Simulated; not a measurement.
# BaTiO3 (Barioperovskite): bands and screening cutoff converge together

Can the band sum of G0W0 be converged at a fixed screening cutoff? A test on BaTiO3 (Barioperovskite).

Program: an electronic-structure code. Level of theory: G0W0 on LDA, plane waves, PAW; PAW set soft_1. Results are calculated unless marked as measured.

## 1. The starting structure

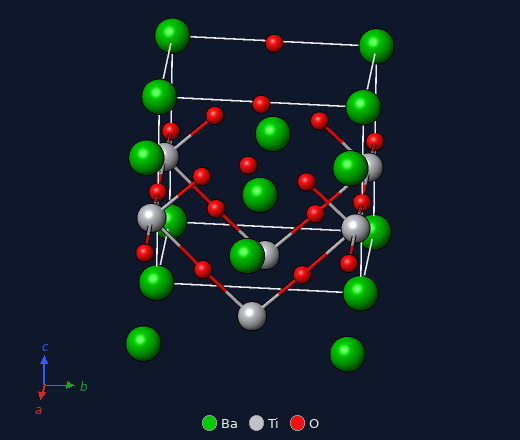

The cell as given, slightly off an axis (barium green, titanium light grey, oxygen red). 2×1×1 cells are drawn. This picture shows the conventional cell, with its axes. Some periodic images of atoms are drawn too.

The cell and positions come from the Crystallography Open Database and are kept as given unless a step says otherwise. Spin-orbit coupling is left out unless a step names it.

## 2. 51 empty bands, screening to 50 eV

G0W0 replaces the xc potential by the self-energy, built once from these orbitals. Only a window of levels is corrected, while the sums run over the empty bands that the input names. This step takes PAW set soft_1 files.

input.yaml

```yaml
crystal:
  lattice:
    - [3.9855, 0.0, 0.0]
    - [0.0, 2.8369, 2.84515]
    - [0.0, -2.8369, 2.84515]
  atoms:
    - { symbol: Ba, position: [0.0, 0.0, 0.0] }
    - { symbol: Ti, position: [0.5, 0.5124, 0.5124] }
    - { symbol: O, position: [0.0, 0.4874, 0.4874] }
    - { symbol: O, position: [0.5, 0.50524, 0.99184] }
    - { symbol: O, position: [0.5, 0.99184, 0.50524] }
kpoints:
  mp_grid: { grid: [4, 4, 4] }
hamiltonian:
  xc: lda
  pseudopotentials: { kind: paw, paw: { folder: soft_1 }, xc_functional: pbe }
scf:
  occupations: { method: fixed }
gw:
  n_empty_bands: 51
  ecut_chi: 50
  qp_bands: [v2, c2]
  qp_kpoints: band_edges
  screening: { model: contour_deformation }
```

On the command line:

```sh
$ dft run input.yaml --threads 2 --pin off --max-ram 73728MiB --backend cuda --events-out ev --progress --plain --runs-dir out --devices 1 --max-vram 13GiB
```

Numbers of over 12 decimals in the logs are rounded to 6 here.

The log of the run:

```text
GPUs: using 1 of 1 available (devices: 1).
Engine: dft, x86_64-unknown-linux-gnu
Pseudopotentials: kind: paw
Pseudopotential: Ba, paw, valence charge 10, recommended cutoff 420 eV (normal), soft_1/Ba.paw
Pseudopotential: Ti, paw, valence charge 12, recommended cutoff 420 eV (normal), soft_1/Ti.paw
Pseudopotential: O, paw, valence charge 6, recommended cutoff 420 eV (normal), soft_1/O.paw
Functional definition: SPW92
  exchange = slater_x
  correlation = pw_c
device memory: the entry about to start is reckoned to put 0.7 GiB on a device that reports 50.8 GiB free (of which the cap on the GPU budget leaves the run 13.0 GiB)
GPU FFT provider: cuFFT
GPU libraries: cuBLAS 13.8.2, cuFFT 12.4.0, cuSOLVER 12.3.4
Crystal: 5 atoms, lattice volume = 64.337 Å³
Basis set: ecut = 420 eV, 1249 PW (Γ)
Bands: 25, of which v1, the nominal top of the filled ones, is band 20 counted from 1 (19 counted from 0)
Symmetry: 4 space group operations
Space group: Amm2 (ITA 38), of the structure as read, at distance tolerance 4.0e-5 Å
k-points: 21 of 64 (time reversal used)
Non-local potential: Ba, projectors of the file, l = 0: 3, l = 1: 2, l = 2: 2, l = 3: 2
Non-local potential: Ti, projectors of the file, l = 0: 3, l = 1: 2, l = 2: 3, l = 3: 1
Non-local potential: O, projectors of the file, l = 0: 2, l = 1: 2, l = 2: 1
PAW form: soft (Blöchl's): semilocal exchange-correlation on the pseudo side does not see the compensation charge
PAW frozen core: Ba, regenerated for the run's functional, and the local potential with it (the file was generated under x = pbe(κ = 0.804, μ = 0.219515), c = pbe(β = 0.066725))
PAW frozen core: Ti, regenerated for the run's functional, and the local potential with it (the file was generated under x = pbe(κ = 0.804, μ = 0.219515), c = pbe(β = 0.066725))
PAW frozen core: O, regenerated for the run's functional, and the local potential with it (the file was generated under x = pbe(κ = 0.804, μ = 0.219515), c = pbe(β = 0.066725))
PAW one-centre angular grid: Ba, 194 points (default); XC on 64 Gauss nodes
PAW one-centre angular grid: Ti, 590 points (default); XC on 64 Gauss nodes
PAW one-centre angular grid: O, 110 points (default); XC on 64 Gauss nodes
Initial density: superposition of atomic densities (chi_scale 0.1, normalization cell, long waves kept (reshape's long-wave potential 0.00 eV rms))
Initial wavefunctions: pseudopotential atomic-orbital guess
GPU buffer pool allocated for 19683 grid points (all kernels)
GPU transforms: local potential and band sums: pruned to the plane-wave sphere, on 27×27×27
Functional: x = slater, c = lda
SCF iter   1: F=—  HF=-9905.087786 eV  |F-HF|=—  |Δ(HF+E_count)|=         —  Δρ=5.70e-2  dr2=2.16e0  ethr=3.10e-3  ⟨swp⟩=4.7  Hψ=2018  notcnv=0  defer=37
preconditioner: auto → Resta (q_TF=auto, 2.521 Å⁻¹)  ε∞=5.9  [insulator: Δε(μ)=2.146 eV  Ē_g=11.424 eV  n_scr=18 (ndim 8)  ℏωp=25.4 eV  f_vac=0.000  ε∞_Penn≈5.9]
SCF iter   2: F=—  HF=-9904.632504 eV  |F-HF|=—  |Δ(HF+E_count)|=   4.55e-1  Δρ=2.29e-2  dr2=4.79e-1  ethr=3.10e-3  ⟨swp⟩=2.5  Hψ=991  notcnv=0  defer=23
SCF iter   3: F=—  HF=-9904.552068 eV  |F-HF|=—  |Δ(HF+E_count)|=   8.04e-2  Δρ=1.32e-2  dr2=1.11e-1  ethr=1.20e-3  ⟨swp⟩=2.1  Hψ=878  notcnv=0  defer=42
SCF iter   4: F=—  HF=-9904.537481 eV  |F-HF|=—  |Δ(HF+E_count)|=   1.46e-2  Δρ=8.82e-3  dr2=5.57e-2  ethr=2.77e-4  ⟨swp⟩=2.2  Hψ=963  notcnv=0  defer=42
SCF iter   5: F=—  HF=-9904.528190 eV  |F-HF|=—  |Δ(HF+E_count)|=   9.29e-3  Δρ=3.14e-3  dr2=7.18e-3  ethr=1.39e-4  ⟨swp⟩=2.0  Hψ=720  notcnv=0  defer=56
SCF iter   6: F=—  HF=-9904.526865 eV  |F-HF|=—  |Δ(HF+E_count)|=   1.33e-3  Δρ=8.47e-4  dr2=5.00e-4  ethr=1.80e-5  ⟨swp⟩=2.2  Hψ=747  notcnv=0  defer=63
SCF iter   7: F=—  HF=-9904.526777 eV  |F-HF|=—  |Δ(HF+E_count)|=   8.73e-5  Δρ=2.26e-4  dr2=2.85e-5  ethr=1.25e-6  ⟨swp⟩=2.1  Hψ=767  notcnv=0  defer=57
[...]
eigenvalues of the whole cell's RPA ε∞ on this k-mesh (on a slab, of 1 + 4πα/V) = 6.5961, 6.6618, 6.7286; static W/v taken at q = 0 is 0.150107
  gw.qp_kpoints: band_edges: 15 of 21 stored k-points solved, in 1 pass; an edge of the gap read off the rows below is read off those points alone
    valence top: of the k-points left out ik 17 came nearest to being solved in a further pass, in band 19 (counted from 1, as in the quasiparticle table): it holds the edge there only if its correction is more favourable than any solved in that band by at least 0.491 eV; those differ by 0.165 eV
    conduction bottom: of the k-points left out ik 4 came nearest to being solved in a further pass, in band 21 (counted from 1, as in the quasiparticle table): it holds the edge there only if its correction is more favourable than any solved in that band by at least 0.969 eV; those differ by 0.126 eV
  `?` marks the rows in doubt; gw_qp.tsv's column doubts and the gw_qp event give each row's grounds
    ik  band        ε_KS         Σx   Σc(E_QP)       V_xc       Z   E_QP_lin       E_QP  E_QP is
     0    19      9.6386   -25.8682     4.7259   -21.4135  0.7323     9.9084     9.9098  root
     0    20      9.6850   -25.9730     4.7840   -21.4534  0.7326     9.9481     9.9494  root
     0    21     11.6643   -12.6281    -5.9140   -20.5685  0.7408    13.7949    13.6906  root ?
     0    22     11.7283   -12.7556    -5.8600   -20.5747  0.7403    13.8402    13.6875  root ?
     1    19      9.2677   -25.2933     4.5655   -21.0113  0.7286     9.5497     9.5513  root
     1    20      9.3741   -25.6735     4.7629   -21.1666  0.7292     9.6287     9.6300  root
     1    21     11.8258   -13.0246    -5.8799   -20.9389  0.7372    13.9625    13.8601  root ?
     1    22     12.6127   -14.0439    -5.9711   -21.9609  0.7207    14.7265    14.5585  root ?
     2    19      9.0570   -25.4351     4.7743   -20.8992  0.7261     9.2943     9.2955  root
     2    20      9.1397   -25.7349     4.9328   -21.0156  0.7265     9.3523     9.3532  root
     2    21     11.8912   -13.1351    -5.9887   -21.1889  0.7345    14.0586    13.9561  root ?
     2    22     13.3826   -14.7206    -6.5562   -23.2286  0.6972    15.5430    15.3344  root ?
     3    19      8.8480   -24.9533     4.5102   -20.7228  0.7259     9.1260     9.1276  root
     3    20      9.3733   -25.4052     4.9093   -20.6839  0.7234     9.5606     9.5614  root
     3    21     12.6793   -14.0523    -6.0610   -22.0712  0.7198    14.8134    14.6372  root ?
     3    22     12.6948   -14.2748    -6.0765   -22.3067  0.7164    14.8276    14.6501  root ?
     5    19      8.8743   -24.9918     4.5148   -20.7590  0.7260     9.1546     9.1563  root
     5    20      9.3523   -25.3773     4.9091   -20.6556  0.7229     9.5389     9.5397  root
     5    21     12.5533   -13.8863    -6.0980   -21.9500  0.7212    14.6963    14.5192  root ?
     5    22     12.8094   -14.3843    -6.0688   -22.4039  0.7151    14.9383    14.7601  root ?
     6    19      9.0081   -25.1316     4.9876   -20.2694  0.7193     9.1331     9.1335  root
     6    20      9.7467   -25.6068     5.0662   -20.7270  0.7230     9.9324     9.9331  root
     6    21     13.3979   -14.7362    -6.6597   -23.3560  0.6956    15.5736    15.3580  root ?
     6    22     13.4583   -14.7295    -6.6864   -23.3771  0.6952    15.6363    15.4195  root ?
     7    19      9.3517   -25.5332     4.6724   -21.1244  0.7301     9.6140     9.6153  root
     7    20      9.3537   -25.6633     4.7536   -21.1652  0.7293     9.6079     9.6092  root
     7    21     11.7696   -12.8378    -5.9066   -20.7836  0.7383    13.9097    13.8088  root ?
     7    22     12.5839   -14.1308    -5.9848   -22.0739  0.7217    14.7149    14.5423  root ?
[...]
16    20      9.7958   -25.6404     5.0648   -20.7690  0.7230     9.9884     9.9892  root
[...]
16    22     13.4286   -14.7845    -6.6444   -23.3835  0.6950    15.5960    15.3832  root ?
    18    19      9.3280   -25.1416     5.0259   -20.2661  0.7198     9.4779     9.4784  root
    18    20      9.8168   -25.6972     5.0669   -20.8313  0.7232    10.0170    10.0179  root
    18    21     13.7080   -14.6894    -6.9002   -23.5430  0.6894    15.8874    15.6615  root ?
    18    22     13.7098   -14.7167    -6.8807   -23.5477  0.6896    15.8831    15.6601  root ?
    20    19      9.8326   -25.7586     5.0735   -20.8921  0.7233    10.0386    10.0395  root
    20    20      9.8428   -25.7535     5.0672   -20.8970  0.7233    10.0525    10.0534  root
    20    21     14.0196   -14.6747    -7.2276   -23.8503  0.6786    16.2040    15.9677  root ?
    20    22     14.0614   -14.7010    -7.3063   -23.9546  0.6759    16.2494    16.0087  root ?
[key lines of the parts left out:]
SCF converged after 9 iterations
Free energy (F): -9904.526772 eV
Fermi energy:    9.842753 eV
```

The job ended after 7.3 s (1 × NVIDIA H100 80GB HBM3 (shared by 6 runs) with 2 threads of AMD EPYC 7R13 (Zen 3), shared host; peak memory 1 GiB; 7.2 s of CPU time).

Reading the cycles: dr2 is the Hartree energy of the density residual (eV), the measure of convergence; HF is the Harris–Foulkes estimate of the energy, which meets the free energy F at convergence.

Numbers from this step:

```
bands summed                                 : 71
RPA ε∞ on this mesh (eigenvalues)            : 6.596, 6.662, 6.729
plane waves in the screening matrix          : 57
q-points in the mesh                         : 64
G0W0 gap on the mesh                         : 3.634 eV
k of the valence top                         : -0.5, -0.5, -0.5
k of the conduction bottom                   : 0, 0, 0
starting gap on the mesh                     : 1.822 eV
Z at the valence top                         : 0.7233
Z at the conduction bottom                   : 0.7403
least direct G0W0 gap on the computed points : 3.738 eV
```

The gap on the mesh goes from 1.82 eV to 3.63 eV, a correction of +1.81 eV, though a band edge has moved to another state. The program marks an edge row as in doubt.

## 3. 268 empty bands, screening to 50 eV

input.yaml, as its differences from that of step 2:

```diff
@@ -19,3 +19,3 @@
 gw:
-  n_empty_bands: 51
+  n_empty_bands: 268
   ecut_chi: 50
```

The log of the run:

```text
GPUs: using 1 of 1 available (devices: 1).
[...]
GPU FFT provider: cuFFT
GPU libraries: cuBLAS 13.8.2, cuFFT 12.4.0, cuSOLVER 12.3.4
Crystal: 5 atoms, lattice volume = 64.337 Å³
Basis set: ecut = 420 eV, 1249 PW (Γ)
Bands: 25, of which v1, the nominal top of the filled ones, is band 20 counted from 1 (19 counted from 0)
Symmetry: 4 space group operations
[...]
k-points: 21 of 64 (time reversal used)
[...]
18    22     13.7098   -14.7167    -7.1501   -23.5477  0.6910    15.5171    15.3907  root ?
    20    19      9.8326   -25.7586     4.8198   -20.8921  0.7239     9.7858     9.7858  root
    20    20      9.8428   -25.7535     4.8132   -20.8970  0.7240     9.7994     9.7994  root
    20    21     14.0196   -14.6747    -7.4903   -23.8503  0.6804    15.8428    15.7050  root ?
    20    22     14.0614   -14.7010    -7.5669   -23.9546  0.6777    15.8899    15.7483  root ?
[key lines of the parts left out:]
SCF converged after 9 iterations
Free energy (F): -9904.526772 eV
Fermi energy:    9.842753 eV
```

Run time: 13 s. Hardware: 1 × NVIDIA H100 80GB HBM3 (shared by 6 runs) with 2 threads; peak memory 1.3 GiB; 16 s of CPU time.

This step gave:

```
bands summed                                 : 288
RPA ε∞ on this mesh (eigenvalues)            : 6.614, 6.678, 6.745
plane waves in the screening matrix          : 57
G0W0 gap on the mesh                         : 3.527 eV
k of the valence top                         : -0.5, -0.5, -0.5
k of the conduction bottom                   : 0, 0, 0
starting gap on the mesh                     : 1.822 eV
least direct G0W0 gap on the computed points : 3.650 eV
```

Against the run with 4×4×4 mesh, 51 empty bands, screening to 50 eV, PAW set soft_1 files, the gap moves by −0.11 eV.

## 4. 146 empty bands, screening to 100 eV

Another rung: the empty bands reach about as high as the screening cutoff, so the two stay in balance.

input.yaml, as its differences from that of step 3:

```diff
@@ -19,4 +19,4 @@
 gw:
-  n_empty_bands: 268
-  ecut_chi: 50
+  n_empty_bands: 146
+  ecut_chi: 100
   qp_bands: [v2, c2]
```

The log of the run:

```text
GPUs: using 1 of 1 available (devices: 1).
[...]
GPU FFT provider: cuFFT
GPU libraries: cuBLAS 13.8.2, cuFFT 12.4.0, cuSOLVER 12.3.4
Crystal: 5 atoms, lattice volume = 64.337 Å³
Basis set: ecut = 420 eV, 1249 PW (Γ)
Bands: 25, of which v1, the nominal top of the filled ones, is band 20 counted from 1 (19 counted from 0)
Symmetry: 4 space group operations
[...]
k-points: 21 of 64 (time reversal used)
[...]
18    22     13.7098   -14.7167    -7.2921   -23.5477  0.6814    15.3518    15.2487  root ?
    20    19      9.8326   -25.7586     4.8333   -20.8921  0.7147     9.7993     9.7993  root
    20    20      9.8428   -25.7535     4.8254   -20.8970  0.7147     9.8116     9.8116  root
    20    21     14.0196   -14.6747    -7.6397   -23.8503  0.6704    15.6652    15.5556  root ?
    20    22     14.0614   -14.7010    -7.7154   -23.9546  0.6675    15.7121    15.5996  root ?
[key lines of the parts left out:]
SCF converged after 9 iterations
Free energy (F): -9904.526772 eV
Fermi energy:    9.842753 eV
```

It took 7.9 s on 1 × NVIDIA H100 80GB HBM3 (shared by 6 runs) with 2 threads; peak memory 1.2 GiB.

The G0W0 gap on the mesh is 3.405 eV.

## 5. 759 empty bands, screening to 100 eV

input.yaml, as its differences from that of step 4:

```diff
@@ -19,3 +19,3 @@
 gw:
-  n_empty_bands: 146
+  n_empty_bands: 759
   ecut_chi: 100
```

The log of the run:

```text
GPUs: using 1 of 1 available (devices: 1).
[...]
GPU FFT provider: cuFFT
GPU libraries: cuBLAS 13.8.2, cuFFT 12.4.0, cuSOLVER 12.3.4
Crystal: 5 atoms, lattice volume = 64.337 Å³
Basis set: ecut = 420 eV, 1249 PW (Γ)
Bands: 25, of which v1, the nominal top of the filled ones, is band 20 counted from 1 (19 counted from 0)
Symmetry: 4 space group operations
[...]
k-points: 21 of 64 (time reversal used)
[...]
1    22     12.6127   -14.0439    -6.5880   -21.9609  0.7134    13.9904    13.9417  root
[...]
20    19      9.8326   -25.7586     4.6614   -20.8921  0.7146     9.6265     9.6274  root
    20    20      9.8428   -25.7535     4.6536   -20.8970  0.7146     9.6389     9.6398  root
    20    21     14.0196   -14.6747    -7.8401   -23.8503  0.6705    15.4341    15.3552  root
    20    22     14.0614   -14.7010    -7.9150   -23.9546  0.6676    15.4818    15.4001  root
[key lines of the parts left out:]
SCF converged after 9 iterations
Free energy (F): -9904.526772 eV
Fermi energy:    9.842753 eV
```

Wall time 35 s (1 × NVIDIA H100 80GB HBM3 (shared by 6 runs) with 2 threads); peak memory 2 GiB; 53 s of CPU time.

The G0W0 gap on the mesh is 3.372 eV.

## 6. 51 empty bands, screening to 150 eV

input.yaml, as its differences from that of step 5:

```diff
@@ -19,4 +19,4 @@
 gw:
-  n_empty_bands: 759
-  ecut_chi: 100
+  n_empty_bands: 51
+  ecut_chi: 150
   qp_bands: [v2, c2]
```

The log of the run:

```text
GPUs: using 1 of 1 available (devices: 1).
[...]
GPU FFT provider: cuFFT
GPU libraries: cuBLAS 13.8.2, cuFFT 12.4.0, cuSOLVER 12.3.4
Crystal: 5 atoms, lattice volume = 64.337 Å³
Basis set: ecut = 420 eV, 1249 PW (Γ)
Bands: 25, of which v1, the nominal top of the filled ones, is band 20 counted from 1 (19 counted from 0)
Symmetry: 4 space group operations
[...]
k-points: 21 of 64 (time reversal used)
[...]
18    22     13.7098   -14.7167    -6.9341   -23.5477  0.6757    15.8068    15.6066  root ?
    20    19      9.8326   -25.7586     5.2139   -20.8921  0.7100    10.1775    10.1800  root
    20    20      9.8428   -25.7535     5.2065   -20.8970  0.7100    10.1902    10.1927  root
    20    21     14.0196   -14.6747    -7.2943   -23.8503  0.6641    16.1092    15.9010  root ?
    20    22     14.0614   -14.7010    -7.3754   -23.9546  0.6612    16.1512    15.9397  root ?
[key lines of the parts left out:]
SCF converged after 9 iterations
Free energy (F): -9904.526772 eV
Fermi energy:    9.842753 eV
```

It took 7.1 s on 1 × NVIDIA H100 80GB HBM3 (shared by 6 runs) with 2 threads; peak memory 1.2 GiB.

The G0W0 gap on the mesh is 3.429 eV.

## 7. 268 empty bands, screening to 150 eV

input.yaml, as its differences from that of step 6:

```diff
@@ -19,3 +19,3 @@
 gw:
-  n_empty_bands: 51
+  n_empty_bands: 268
   ecut_chi: 150
```

The log of the run:

```text
GPUs: using 1 of 1 available (devices: 1).
[...]
GPU FFT provider: cuFFT
GPU libraries: cuBLAS 13.8.2, cuFFT 12.4.0, cuSOLVER 12.3.4
Crystal: 5 atoms, lattice volume = 64.337 Å³
Basis set: ecut = 420 eV, 1249 PW (Γ)
Bands: 25, of which v1, the nominal top of the filled ones, is band 20 counted from 1 (19 counted from 0)
Symmetry: 4 space group operations
[...]
k-points: 21 of 64 (time reversal used)
[...]
1    22     12.6127   -14.0439    -6.5783   -21.9609  0.7103    14.0017    13.9513  root
[...]
20    19      9.8326   -25.7586     4.6443   -20.8921  0.7103     9.6093     9.6103  root
    20    20      9.8428   -25.7535     4.6365   -20.8970  0.7103     9.6217     9.6228  root
    20    21     14.0196   -14.6747    -7.8461   -23.8503  0.6660    15.4293    15.3492  root
    20    22     14.0614   -14.7010    -7.9241   -23.9546  0.6632    15.4733    15.3910  root
[key lines of the parts left out:]
SCF converged after 9 iterations
Free energy (F): -9904.526772 eV
Fermi energy:    9.842753 eV
```

Elapsed: 12 s, on 1 × NVIDIA H100 80GB HBM3 (shared by 6 runs) with 2 threads; peak memory 1.4 GiB; 15 s of CPU time.

The G0W0 gap on the mesh is 3.416 eV.

(Part 1 of 2 ends here.)

[Paths, hosts, dates, memory and timing lines, banners, echoed tables and standing remarks are left out of the program output.]

[Logs are printed without paths, hosts, clocks, repeated set-up lines and the standing remarks that a program may print on its own settings, such as how far it seeks lower states.]

[Runs of the session that timed out or met a known fault of the program may be left out.]

[Cells called generated may have been cut or substituted from an entry of the Crystallography Open Database or the Materials Project.]

[Hosts, paths, dates, database ids (printed as entryN), source tags and the programs' standing remarks are cut or masked in the printed files.]
